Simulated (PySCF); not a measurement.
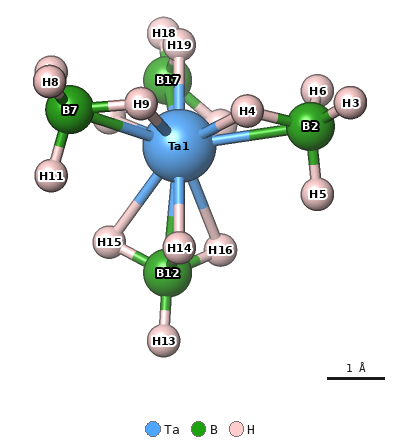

Fig. 1: The input geometry (ball-and-stick view, seen at a tilt; atoms are numbered from 1 in the order of the input). Sticks mark near contacts. Bond lengths as drawn: B–H 1.21 to 1.30 Å, B–Ta 2.30 to 2.47 Å and H–Ta 1.89 to 2.26 Å.

## Single-point calculation, with input and output: TaB$_{4}$H$_{16}$ (charge −1)

TaB$_{4}$H$_{16}$, charge −1, multiplicity 3, computed with UKS r2SCAN, Ta def2-SVP with ECP60, B def2-SVP, H def2-SVP; non-relativistic Hamiltonian with a scalar-relativistic core potential; density fitting (PySCF 2.14.0).

It belongs to a series of runs on one base structure; here: grid = [30, 86].

Input:
```python
mol = gto.M(atom='''
Ta    -0.00000     0.00000     0.01042
B      1.53866     1.53866     1.18835
H      1.92332     1.92332     2.28550
H      0.67932     0.67932     1.64147
H      2.42457     0.97972     0.54590
H      0.97972     2.42457     0.54590
B     -1.53866    -1.53866     1.18835
H     -1.92332    -1.92332     2.28550
H     -0.67932    -0.67932     1.64147
H     -2.42457    -0.97972     0.54590
H     -0.97972    -2.42457     0.54590
B      1.34485    -1.34485    -1.28845
H      2.14480    -2.14480    -1.73072
H      1.41618    -1.41618    -0.00879
H      0.15773    -1.58045    -1.59222
H      1.58045    -0.15773    -1.59222
B     -1.34485     1.34485    -1.28845
H     -2.14480     2.14480    -1.73072
H     -1.41618     1.41618    -0.00879
H     -0.15773     1.58045    -1.59222
H     -1.58045     0.15773    -1.59222''',
    basis={'Ta': 'def2-SVP', 'B': 'def2-SVP', 'H': 'def2-SVP'},
    ecp={'Ta': 'def2-SVP'},
    charge=-1, spin=2)
mf = dft.UKS(mol, xc='R2SCAN')
mf.grids.atom_grid = (30, 86)  # f atoms: at least (60, 302), unpruned
mf = mf.density_fit()  # Ta def2-universal-JKFIT, B def2-universal-JKFIT, H def2-universal-JKFIT
mf.conv_tol = 1e-08; mf.max_cycle = 55
mf.kernel(dm0)
```

The script is an equivalent of the set-up of the self-consistent field. The run itself was carried out by a driver, which started from the orbitals of the step before it where there was one and computed the further properties.

Command:
```bash
OMP_NUM_THREADS=4 python <driver script>
```

Log:
```
init E= -170.641403761538
  HOMO = -0.138945274559  LUMO = -0.1149111305  gap/eV = 0.65400
cycle= 1 E= -162.31868291405  delta_E= 8.32  |g|= 2.51  |ddm|= 4.03
cycle= 2 E= -154.990677748116  delta_E= 7.33  |g|= 4.49  |ddm|= 25.2
cycle= 3 E= -164.747178358431  delta_E= -9.76  |g|= 1.15  |ddm|= 22.5
  HOMO = -0.0409933601823  LUMO = -0.0133934975622  gap/eV = 0.75103
cycle= 4 E= -165.633170232146  delta_E= -0.886  |g|= 0.632  |ddm|= 6.29
  HOMO = -0.00915135788815  LUMO = 0.02074549187  gap/eV = 0.81353
cycle= 5 E= -165.843527056226  delta_E= -0.21  |g|= 0.246  |ddm|= 0.974
  HOMO = -0.00485971486136  LUMO = 0.0484697022063  gap/eV = 1.45117
cycle= 6 E= -165.881533743202  delta_E= -0.038  |g|= 0.0799  |ddm|= 0.49
  HOMO = -0.00227195761776  LUMO = 0.0553861222841  gap/eV = 1.56896
cycle= 7 E= -165.88586928127  delta_E= -0.00434  |g|= 0.0159  |ddm|= 0.127
  HOMO = -0.00282235990456  LUMO = 0.0569196474979  gap/eV = 1.62566
cycle= 8 E= -165.886043017793  delta_E= -0.000174  |g|= 0.00346  |ddm|= 0.0332
  HOMO = -0.00256167665434  LUMO = 0.0572760796797  gap/eV = 1.62827
cycle= 9 E= -165.886052492671  delta_E= -9.47e-06  |g|= 0.00167  |ddm|= 0.00981
  HOMO = -0.00264708085935  LUMO = 0.0574414395509  gap/eV = 1.63509
cycle= 10 E= -165.886054792671  delta_E= -2.3e-06  |g|= 0.000317  |ddm|= 0.00329
  HOMO = -0.00270795585818  LUMO = 0.0574116681214  gap/eV = 1.63594
cycle= 11 E= -165.886054891386  delta_E= -9.87e-08  |g|= 9.77e-05  |ddm|= 0.000911
  HOMO = -0.0026955032787  LUMO = 0.0574250471775  gap/eV = 1.63596
cycle= 12 E= -165.886054900334  delta_E= -8.95e-09  |g|= 3.23e-05  |ddm|= 0.000252
  HOMO = -0.00269983488015  LUMO = 0.0574188354675  gap/eV = 1.63591
```

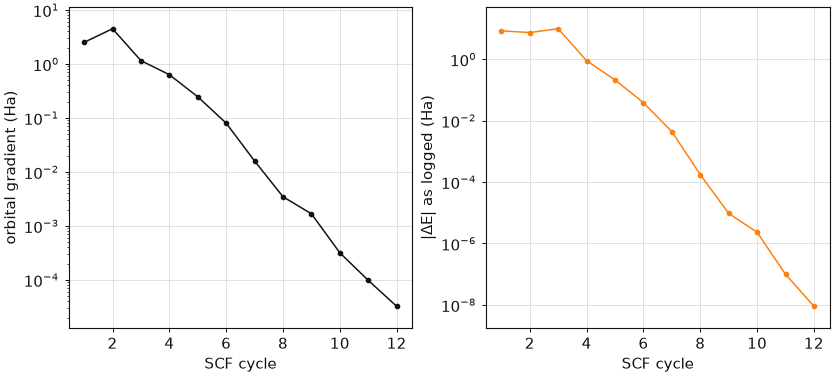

Fig. 2: Convergence of the self-consistent field: orbital gradient and size of the energy change against the SCF cycle. The residual falls almost steadily, with no more than small rises.

```
Extra cycle  E= -165.886054900578  delta_E= -2.44e-10  |g|= 3.02e-05  |ddm|= 9.97e-05
converged SCF energy = -165.886054900578  <S^2> = 2.0087024  2S+1 = 3.005796
```

Results in brief:

```csv
quantity,value
outcome,converged
total energy,−165.886055 hartree
⟨S²⟩,2.009
largest force (length of the vector),0.053 eV/Å
hardware,"4 threads of Arm Neoverse V2, 24 GiB of memory available, shared host"
wall time,10 s (CPU time 41 s)
peak memory,3.9 GiB
```

Notes:

Settings chosen away from the usual ones: grid = [30, 86]. These settings are looser than, or depart from, a standard set-up, so the numbers are not reference values for this system.
